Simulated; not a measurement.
**Nudged elastic band, with input and output: WH2Cl3OF2 (part 1 of 2)**

WH2Cl3OF2, multiplicity 2, computed with UKS PBE/def2-SVP.

The run did not end well. It belongs to a series of runs on one base structure; here: band between the two ends.

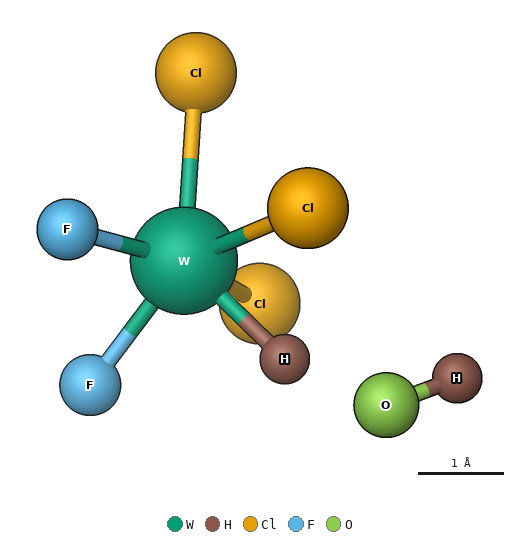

The starting structure (ball-and-stick view, seen at a tilt). Sticks mark near contacts. Bond lengths as drawn: Cl–W 2.32 to 2.36 Å, F–W 1.87 to 1.88 Å, H–O 0.99 Å and H–W 1.70 Å.

### The input
```yaml
crystal:
  periodic: [false, false, false]
  atoms:
    - { symbol: W, position_ang: [-0.24531, -0.114146, -0.106402] }
    - { symbol: H, position_ang: [-0.313061, 0.348036, 1.528222] }
    - { symbol: Cl, position_ang: [1.404306, -1.138009, 1.237581] }
    - { symbol: F, position_ang: [-0.758329, 1.651025, -0.456126] }
    - { symbol: Cl, position_ang: [-2.472826, -0.390003, 0.466715] }
    - { symbol: Cl, position_ang: [-0.42446, -2.182601, -1.141619] }
    - { symbol: F, position_ang: [1.193056, 0.405661, -1.206952] }
    - { symbol: O, position_ang: [0.769437, 0.409315, 3.102967] }
    - { symbol: H, position_ang: [0.332786, -0.330378, 3.592714] }
magnetization:
  spin_polarized: true
  initial_magnetization: 1
basis:
  gaussian: { orbitals: def2-SVP }
hamiltonian:
  xc: pbe
neb:
  order_check: false
  images: 7
  f_tol: 0.03
  max_iterations: 60
  final_atoms:
    - { symbol: W, position_ang: [0.09375106, -0.0911532, 0.01491722] }
    - { symbol: H, position_ang: [-0.53129317, 0.67835619, 2.64996852] }
    - { symbol: Cl, position_ang: [2.42439874, -0.07227251, 0.15990403] }
    - { symbol: F, position_ang: [0.12347574, 1.71164004, 0.55108048] }
    - { symbol: Cl, position_ang: [-2.2582041, 0.10516535, 0.00484496] }
    - { symbol: Cl, position_ang: [-0.03038818, -2.35667533, 0.52860932] }
    - { symbol: F, position_ang: [0.14740066, -0.3314941, -1.82139826] }
    - { symbol: O, position_ang: [-0.03396477, -0.08446474, 2.29026647] }
    - { symbol: H, position_ang: [-0.44957698, -0.9002017, 2.63890726] }
  initial_path:
    images:
      - { positions_ang: [[-0.24531, -0.114146, -0.106402], [-0.313061, 0.348036, 1.528222], [1.404306, -1.138009, 1.237581], [-0.758329, 1.651025, -0.456126], [-2.472826, -0.390003, 0.466715], [-0.42446, -2.182601, -1.141619], [1.193056, 0.405661, -1.206952], [0.769437, 0.409315, 3.102967], [0.332786, -0.330378, 3.592714]] }
      - { positions_ang: [[-0.18774296, -0.09354786, -0.08138994], [-0.22390651, 0.27089379, 1.63653803], [1.64578477, -0.89521467, 0.91006228], [-0.54685898, 1.69178829, -0.3611479], [-2.4546957, -0.26667104, 0.36498284], [-0.35524022, -2.24104283, -0.83523984], [0.8772742, 0.27958682, -1.3687953], [0.59770866, 0.32869301, 3.14473768], [0.13327573, -0.4155855, 3.60735216]] }
      - { positions_ang: [[-0.13017593, -0.07294972, -0.05637788], [-0.13475203, 0.19375157, 1.74485406], [1.88726355, -0.65242035, 0.58254356], [-0.33538895, 1.73255158, -0.26616981], [-2.4365654, -0.14333909, 0.26325069], [-0.28602043, -2.29948466, -0.52886068], [0.56149241, 0.15351265, -1.53063861], [0.42598033, 0.24807101, 3.18650835], [-0.06623454, -0.500793, 3.62199032]] }
      - { positions_ang: [[-0.07260889, -0.05235158, -0.03136582], [-0.04559754, 0.11660936, 1.8531701], [2.12874232, -0.40962602, 0.25502484], [-0.12391893, 1.77331487, -0.17119171], [-2.41843511, -0.02000713, 0.16151853], [-0.21680065, -2.35792648, -0.22248152], [0.24571061, 0.02743847, -1.69248191], [0.25425199, 0.16744902, 3.22827903], [-0.26574481, -0.5860005, 3.63662847]] }
      - { positions_ang: [[-0.01504186, -0.03175344, -0.00635376], [0.04355694, 0.03946714, 1.96148613], [2.3702211, -0.16683169, -0.07249388], [0.0875511, 1.81407816, -0.07621362], [-2.40030481, 0.10332482, 0.05978637], [-0.14758086, -2.41636831, 0.08389763], [-0.07007118, -0.09863571, -1.85432522], [0.08252365, 0.08682702, 3.27004971], [-0.46525508, -0.671208, 3.65126663]] }
      - { positions_ang: [[0.01215637, -0.04660338, -0.00103601], [-0.10015559, 0.19918941, 2.13360673], [2.38376551, -0.1431919, -0.01439441], [0.09653226, 1.78846863, 0.08060991], [-2.36477963, 0.10378495, 0.04605102], [-0.11828269, -2.40144506, 0.19507556], [-0.01570322, -0.15685031, -1.84609348], [0.05340155, 0.04400408, 3.0251039], [-0.46133555, -0.72845642, 3.39817679]] }
      - { positions_ang: [[0.0393546, -0.06145332, 0.00428173], [-0.24386812, 0.35891167, 2.30572733], [2.39730992, -0.1195521, 0.04370507], [0.10551342, 1.7628591, 0.23743343], [-2.32925445, 0.10424509, 0.03231567], [-0.08898452, -2.38652182, 0.30625348], [0.03866474, -0.21506491, -1.83786174], [0.02427944, 0.00118114, 2.78015809], [-0.45741603, -0.78570485, 3.14508694]] }
      - { positions_ang: [[0.06655283, -0.07630326, 0.00959948], [-0.38758064, 0.51863393, 2.47784793], [2.41085433, -0.09591231, 0.10180455], [0.11449458, 1.73724957, 0.39425696], [-2.29372928, 0.10470522, 0.01858031], [-0.05968635, -2.37159857, 0.4174314], [0.0930327, -0.2732795, -1.82963], [-0.00484267, -0.0416418, 2.53521228], [-0.45349651, -0.84295327, 2.8919971]] }
      - { positions_ang: [[0.09375106, -0.0911532, 0.01491722], [-0.53129317, 0.67835619, 2.64996852], [2.42439874, -0.07227251, 0.15990403], [0.12347574, 1.71164004, 0.55108048], [-2.2582041, 0.10516535, 0.00484496], [-0.03038818, -2.35667533, 0.52860932], [0.14740066, -0.3314941, -1.82139826], [-0.03396477, -0.08446474, 2.29026647], [-0.44957698, -0.9002017, 2.63890726]] }
```

Launch command:
```bash
dft run input.yaml --threads 4 --pin off --max-ram 5120MiB --backend cpu --events-out ev --progress --plain --runs-dir out
```

### Output
```
Engine: dft, x86_64-unknown-linux-gnu
Functional definition: PBE
  parameter kappa = 0.804
  parameter beta = 0.06672455060314922
  exchange = pbe_x(kappa = kappa, mu = beta*pi^2/3)
  correlation = pbe_c(beta = beta)
1447 factors; their error is unknown
mean field evaluation 1: about -46853.1364 eV, gradient 6.2e1 eV
mean field evaluation 2: about -46443.5671 eV, gradient 2.2e2 eV
mean field evaluation 4: about -46759.2001 eV, gradient 1.3e2 eV
mean field evaluation 8: about -46870.5525 eV, gradient 9.1e0 eV
mean field evaluation 16: about -46870.9089 eV, gradient 1.3e-1 eV
mean field evaluation 32: about -46870.9090 eV, gradient 6.7e-5 eV
mean field evaluation 64: about -46870.8072 eV, gradient 3.0e0 eV
mean field -46870.90904337 eV, -1722.4741371007 hartree, gradient 1.9e-5 eV, S^2 0.753444; 6 other end points of the search recorded, 0 dependent functions left out
the calculation of the forces begins
reference -46870.90911190 eV, -1722.4741396192 hartree; 47, 46 occupied and 91, 92 virtual orbitals, 1447 factors
1447 factors; their error is unknown
mean field evaluation 96: about -46874.9239 eV, gradient 2.5e-5 eV
mean field -46874.92388129 eV, -1722.6216796729 hartree, gradient 1.0e-5 eV, S^2 0.753619; 6 other end points of the search recorded, 0 dependent functions left out
[... from here on the field's lines of each further geometry are left out, up to the last ...]
NEB iter   1: max|band force component| = 3.638e1 eV/Å  barrier→ = 3.4588 eV  barrier← = 7.4736 eV  Δτ_max = 0.2000 Å  (2046 SCF iters)
NEB iter   2: max|band force component| = 6.579e0 eV/Å  barrier→ = 0.0000 eV  barrier← = 4.0148 eV  Δτ_max = 0.2000 Å  (461 SCF iters)
NEB iter   3: max|band force component| = 6.191e0 eV/Å  barrier→ = 0.0000 eV  barrier← = 4.0148 eV  Δτ_max = 0.2000 Å  (440 SCF iters)
NEB iter   4: max|band force component| = 9.803e0 eV/Å  barrier→ = 0.0000 eV  barrier← = 4.0148 eV  Δτ_max = 0.1038 Å  (385 SCF iters)
NEB iter   5: max|band force component| = 1.402e0 eV/Å  barrier→ = 0.0000 eV  barrier← = 4.0148 eV  Δτ_max = 0.2000 Å  (355 SCF iters)
NEB iter   6: max|band force component| = 1.538e0 eV/Å  barrier→ = 0.0000 eV  barrier← = 4.0148 eV  Δτ_max = 0.1005 Å  (369 SCF iters)
NEB iter   7: max|band force component| = 6.009e-1 eV/Å  barrier→ = 0.0000 eV  barrier← = 4.0148 eV  Δτ_max = 0.2000 Å  (353 SCF iters)
NEB iter   8: max|band force component| = 9.510e-1 eV/Å  barrier→ = 0.0000 eV  barrier← = 4.0148 eV  Δτ_max = 0.1027 Å  (359 SCF iters)
NEB iter   9: max|band force component| = 1.261e0 eV/Å  barrier→ = 0.0000 eV  barrier← = 4.0148 eV  Δτ_max = 0.0513 Å  (357 SCF iters)
NEB iter  10: max|band force component| = 6.716e-1 eV/Å  barrier→ = 0.0000 eV  barrier← = 4.0148 eV  Δτ_max = 0.0499 Å  (336 SCF iters)
NEB iter  11: max|band force component| = 6.551e-1 eV/Å  barrier→ = -2.7304 eV  barrier← = 1.2845 eV  CI = image 1  Δτ_max = 0.1001 Å  (350 SCF iters)
NEB iter  12: max|band force component| = 6.633e-1 eV/Å  barrier→ = -2.6611 eV  barrier← = 1.3537 eV  CI = image 1  Δτ_max = 0.1015 Å  (344 SCF iters)
NEB iter  13: max|band force component| = 1.061e0 eV/Å  barrier→ = -2.5707 eV  barrier← = 1.4441 eV  CI = image 1  Δτ_max = 0.1017 Å  (360 SCF iters)
NEB iter  14: max|band force component| = 1.461e0 eV/Å  barrier→ = -2.4867 eV  barrier← = 1.5281 eV  CI = image 1  Δτ_max = 0.2000 Å  (368 SCF iters)
NEB iter  15: max|band force component| = 2.009e0 eV/Å  barrier→ = -2.4954 eV  barrier← = 1.5194 eV  CI = image 1  Δτ_max = 0.2000 Å  (400 SCF iters)
NEB iter  16: max|band force component| = 2.847e0 eV/Å  barrier→ = -2.0692 eV  barrier← = 1.9457 eV  CI = image 1  Δτ_max = 0.2000 Å  (474 SCF iters)
NEB iter  17: max|band force component| = 2.596e0 eV/Å  barrier→ = -1.4963 eV  barrier← = 2.5185 eV  CI = image 1  Δτ_max = 0.2000 Å  (371 SCF iters)
NEB iter  18: max|band force component| = 2.858e0 eV/Å  barrier→ = -1.1595 eV  barrier← = 2.8553 eV  CI = image 1  Δτ_max = 0.2000 Å  (355 SCF iters)
NEB iter  19: max|band force component| = 3.003e0 eV/Å  barrier→ = -1.1169 eV  barrier← = 2.8979 eV  CI = image 1  Δτ_max = 0.2000 Å  (357 SCF iters)
NEB iter  20: max|band force component| = 2.349e0 eV/Å  barrier→ = -0.8227 eV  barrier← = 3.1922 eV  CI = image 1  Δτ_max = 0.2000 Å  (357 SCF iters)
NEB iter  21: max|band force component| = 3.385e0 eV/Å  barrier→ = -0.1016 eV  barrier← = 3.9133 eV  CI = image 1  Δτ_max = 0.1988 Å  (364 SCF iters)
NEB iter  22: max|band force component| = 2.939e0 eV/Å  barrier→ = -0.4129 eV  barrier← = 3.6020 eV  CI = image 1  Δτ_max = 0.2000 Å  (375 SCF iters)
NEB iter  23: max|band force component| = 3.006e0 eV/Å  barrier→ = -0.6073 eV  barrier← = 3.4075 eV  CI = image 1  Δτ_max = 0.1975 Å  (427 SCF iters)
NEB iter  24: max|band force component| = 2.541e0 eV/Å  barrier→ = -0.3454 eV  barrier← = 3.6695 eV  CI = image 1  Δτ_max = 0.2000 Å  (365 SCF iters)
NEB iter  25: max|band force component| = 2.440e0 eV/Å  barrier→ = -0.2226 eV  barrier← = 3.7923 eV  CI = image 1  Δτ_max = 0.1975 Å  (378 SCF iters)
NEB iter  26: max|band force component| = 2.043e0 eV/Å  barrier→ = -0.1620 eV  barrier← = 3.8529 eV  CI = image 1  Δτ_max = 0.2000 Å  (381 SCF iters)
NEB iter  27: max|band force component| = 2.039e0 eV/Å  barrier→ = -0.0823 eV  barrier← = 3.9325 eV  CI = image 1  Δτ_max = 0.1991 Å  (386 SCF iters)
NEB iter  28: max|band force component| = 6.461e-1 eV/Å  barrier→ = 0.0599 eV  barrier← = 4.0747 eV  CI = image 1  Δτ_max = 0.2000 Å  (377 SCF iters)
NEB iter  29: max|band force component| = 4.939e-1 eV/Å  barrier→ = 0.0471 eV  barrier← = 4.0620 eV  CI = image 1  Δτ_max = 0.2000 Å  (379 SCF iters)
NEB iter  30: max|band force component| = 3.474e-1 eV/Å  barrier→ = 0.0408 eV  barrier← = 4.0556 eV  CI = image 1  Δτ_max = 0.2000 Å  (360 SCF iters)
NEB iter  31: max|band force component| = 8.515e-1 eV/Å  barrier→ = -0.0169 eV  barrier← = 3.9980 eV  CI = image 1  Δτ_max = 0.1013 Å  (408 SCF iters)
NEB iter  32: max|band force component| = 7.940e-1 eV/Å  barrier→ = -0.0014 eV  barrier← = 4.0135 eV  CI = image 1  Δτ_max = 0.1010 Å  (353 SCF iters)
NEB iter  33: max|band force component| = 7.160e-1 eV/Å  barrier→ = 0.0055 eV  barrier← = 4.0203 eV  CI = image 1  Δτ_max = 0.2000 Å  (368 SCF iters)
NEB iter  34: max|band force component| = 4.981e-1 eV/Å  barrier→ = 0.0259 eV  barrier← = 4.0407 eV  CI = image 1  Δτ_max = 0.2000 Å  (352 SCF iters)
NEB iter  35: max|band force component| = 4.120e-1 eV/Å  barrier→ = 0.0190 eV  barrier← = 4.0338 eV  CI = image 1  Δτ_max = 0.2000 Å  (336 SCF iters)
NEB iter  36: max|band force component| = 3.237e-1 eV/Å  barrier→ = 0.0179 eV  barrier← = 4.0327 eV  CI = image 1  Δτ_max = 0.1325 Å  (344 SCF iters)
NEB iter  37: max|band force component| = 3.617e-1 eV/Å  barrier→ = 0.0121 eV  barrier← = 4.0269 eV  CI = image 1  Δτ_max = 0.0660 Å  (339 SCF iters)
NEB iter  38: max|band force component| = 3.386e-1 eV/Å  barrier→ = 0.0086 eV  barrier← = 4.0235 eV  CI = image 1  Δτ_max = 0.0666 Å  (335 SCF iters)
NEB iter  39: max|band force component| = 2.210e-1 eV/Å  barrier→ = 0.0076 eV  barrier← = 4.0224 eV  CI = image 1  Δτ_max = 0.0664 Å  (328 SCF iters)
NEB iter  40: max|band force component| = 1.941e-1 eV/Å  barrier→ = 0.0065 eV  barrier← = 4.0214 eV  CI = image 1  Δτ_max = 0.0663 Å  (327 SCF iters)
NEB iter  41: max|band force component| = 1.456e-1 eV/Å  barrier→ = 0.0057 eV  barrier← = 4.0205 eV  CI = image 1  Δτ_max = 0.1179 Å  (314 SCF iters)
NEB iter  42: max|band force component| = 1.332e-1 eV/Å  barrier→ = 0.0052 eV  barrier← = 4.0200 eV  CI = image 1  Δτ_max = 0.1332 Å  (330 SCF iters)
NEB iter  43: max|band force component| = 2.018e-1 eV/Å  barrier→ = 0.0050 eV  barrier← = 4.0198 eV  CI = image 1  Δτ_max = 0.0666 Å  (342 SCF iters)
NEB iter  44: max|band force component| = 1.774e-1 eV/Å  barrier→ = 0.0046 eV  barrier← = 4.0195 eV  CI = image 1  Δτ_max = 0.0659 Å  (332 SCF iters)
NEB iter  45: max|band force component| = 1.212e-1 eV/Å  barrier→ = 0.0044 eV  barrier← = 4.0192 eV  CI = image 1  Δτ_max = 0.0662 Å  (338 SCF iters)
NEB iter  46: max|band force component| = 1.241e-1 eV/Å  barrier→ = 0.0038 eV  barrier← = 4.0186 eV  CI = image 1  Δτ_max = 0.0659 Å  (324 SCF iters)
NEB iter  47: max|band force component| = 7.465e-2 eV/Å  barrier→ = 0.0032 eV  barrier← = 4.0180 eV  CI = image 1  Δτ_max = 0.0486 Å  (325 SCF iters)
NEB iter  48: max|band force component| = 8.261e-2 eV/Å  barrier→ = 0.0026 eV  barrier← = 4.0174 eV  CI = image 1  Δτ_max = 0.0242 Å  (310 SCF iters)
NEB iter  49: max|band force component| = 1.153e-1 eV/Å  barrier→ = 0.0032 eV  barrier← = 4.0180 eV  CI = image 1  Δτ_max = 0.0121 Å  (310 SCF iters)
NEB iter  50: max|band force component| = 1.291e-1 eV/Å  barrier→ = 0.0026 eV  barrier← = 4.0174 eV  CI = image 1  Δτ_max = 0.0242 Å  (320 SCF iters)
NEB iter  51: max|band force component| = 1.335e-1 eV/Å  barrier→ = 0.0018 eV  barrier← = 4.0167 eV  CI = image 1  Δτ_max = 0.0482 Å  (310 SCF iters)
NEB iter  52: max|band force component| = 8.609e-2 eV/Å  barrier→ = 0.0018 eV  barrier← = 4.0166 eV  CI = image 1  Δτ_max = 0.0411 Å  (322 SCF iters)
NEB iter  53: max|band force component| = 4.373e-1 eV/Å  barrier→ = 0.0017 eV  barrier← = 4.0165 eV  CI = image 1  Δτ_max = 0.0206 Å  (322 SCF iters)
NEB iter  54: max|band force component| = 1.010e-1 eV/Å  barrier→ = 0.0016 eV  barrier← = 4.0165 eV  CI = image 1  Δτ_max = 0.0413 Å  (324 SCF iters)
NEB iter  55: max|band force component| = 8.713e-2 eV/Å  barrier→ = 0.0015 eV  barrier← = 4.0164 eV  CI = image 1  Δτ_max = 0.0405 Å  (314 SCF iters)
NEB iter  56: max|band force component| = 7.801e-2 eV/Å  barrier→ = 0.0015 eV  barrier← = 4.0163 eV  CI = image 1  Δτ_max = 0.0411 Å  (325 SCF iters)
NEB iter  57: max|band force component| = 4.640e-2 eV/Å  barrier→ = 0.0015 eV  barrier← = 4.0163 eV  CI = image 1  Δτ_max = 0.0412 Å  (333 SCF iters)
NEB iter  58: max|band force component| = 5.633e-2 eV/Å  barrier→ = 0.0014 eV  barrier← = 4.0163 eV  CI = image 1  Δτ_max = 0.0206 Å  (323 SCF iters)
NEB iter  59: max|band force component| = 3.068e-2 eV/Å  barrier→ = 0.0014 eV  barrier← = 4.0163 eV  CI = image 1  Δτ_max = 0.0206 Å  (323 SCF iters)
the calculation of the forces begins
reference -46874.41900167 eV, -1722.6031256888 hartree; 47, 46 occupied and 91, 92 virtual orbitals, 1447 factors
these checks for a lower state are left out or cut short: starts, cluster_reference, orbital_swaps, neighbouring_geometries, increment
1447 factors; their error is unknown
mean field evaluation 5600: about -46874.5894 eV, gradient 2.5e-5 eV
mean field -46874.58935984 eV, -1722.6093862363 hartree, gradient 9.5e-6 eV, S^2 0.753839; 0 other end points of the search recorded, 0 dependent functions left out
the calculation of the forces begins
reference -46874.58943053 eV, -1722.6093888340 hartree; 47, 46 occupied and 91, 92 virtual orbitals, 1447 factors
NEB iter  60: max|band force component| = 4.035e-2 eV/Å  barrier→ = 0.0014 eV  barrier← = 4.0163 eV  CI = image 1  Δτ_max = 0.0103 Å  (319 SCF iters)
```

Cost: the PBE/def2-SVP path search behind this (9 atoms in its input) lasted 18 min of wall time on 4 threads of Intel Xeon 6975P-C (Granite Rapids), with a peak memory of 0.46 GiB. The host was shared with other jobs. The program was a development build.
